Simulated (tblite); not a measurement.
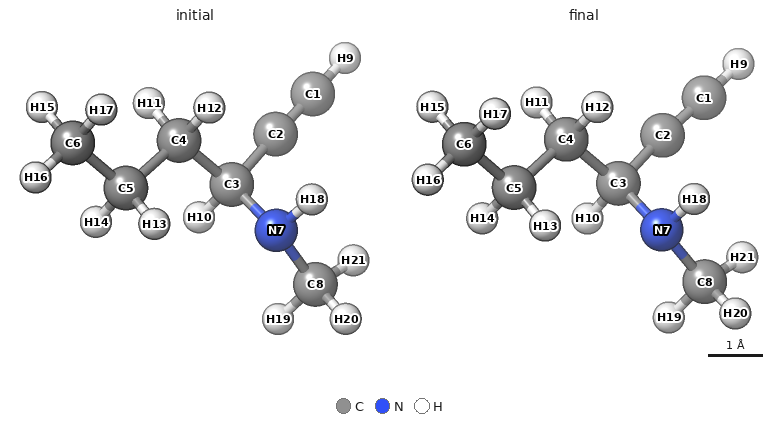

The structure of C7H13N before (left) and after (right) a relaxation, at one scale.

A ball-and-stick model, seen at a tilt.

These are results of tblite, GFN2-xTB geometry optimisation, gas phase, not measurements. 

### What changed between the two?

H13 moves most after the best rigid fit: 0.15 Å. Largest moves by element: H 0.15 Å, C 0.08 Å, N 0.07 Å. Some distances before and after: C2–C3 1.477 → 1.460 Å, C3–C4 1.550 → 1.536 Å, C1–H9 1.064 → 1.049 Å, C4–C5 1.539 → 1.526 Å. Among the angles between lasting bonds that change: C1–C2–C3 178.4° → 173.9°, N7–C3–H10 110.2° → 107.0°, C4–C5–H13 111.0° → 108.6°. Over 69 geometry steps the energy falls by 6.50 kJ/mol. The run took 0.35 s on 1 thread of Arm Neoverse V2, on a shared host.
